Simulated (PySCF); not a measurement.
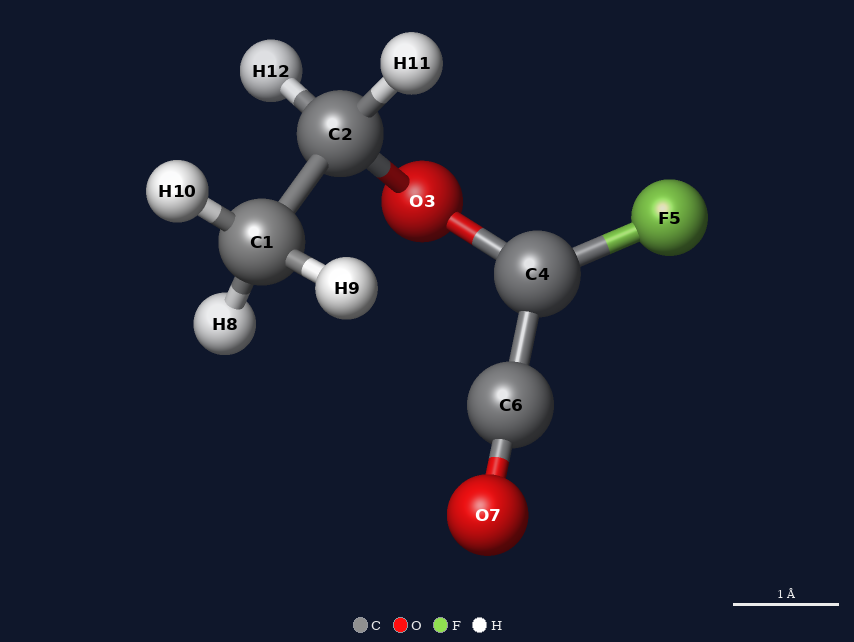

Numbered structure. Geometry: a frame of a GFN2-xTB molecular-dynamics simulation, not a minimum.

Give the bond lengths.

| bond | length (Å) | order |
| --- | --- | --- |
| C1–C2 | 1.544 | single |
| C1–H8 | 1.077 | single |
| C1–H9 | 1.119 | single |
| C1–H10 | 1.038 | single |
| C2–O3 | 1.451 | single |
| C2–H11 | 1.155 | single |
| C2–H12 | 1.120 | single |
| O3–C4 | 1.420 | single |
| C4–F5 | 1.394 | single |
| C4–C6 | 1.320 | double |
| C6–O7 | 1.167 | double |

The PBE0/pcSseg-1 NMR shielding run behind this (12 atoms in its input) needed 28 s of wall time on one thread (processor not recorded).
